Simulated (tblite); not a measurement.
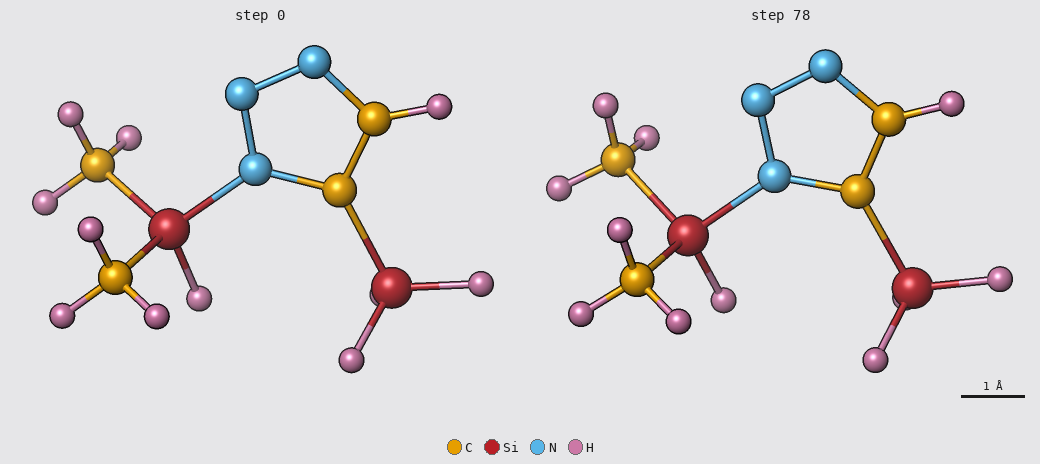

The structure of C₄H₁₁N₃Si₂ before (left) and after (right) a relaxation, at one scale.

Style: ball-and-stick. Shown face on.

All numbers below come from GFN2-xTB geometry optimisation, gas phase in tblite 0.8.0. 

Question: Describe what moved and what it gained.

Answer: The largest moves after the best rigid fit, 0.28 Å, are those of H atoms. By element the largest moves are H 0.28 Å, N 0.18 Å, Si 0.13 Å, C 0.09 Å. Near-neighbour distances that change, for instance: C–Si 1.841 → 1.892 Å, N–N 1.318 → 1.275 Å, C–N 1.394 → 1.361 Å, C–Si 1.867 → 1.897 Å. Among the angles between lasting bonds that change: C–Si–H 106.7° → 112.6°, C–Si–H 108.0° → 113.7°, C–Si–N 111.0° → 105.7°. Over 78 geometry steps the energy falls by 5.34 kcal/mol.
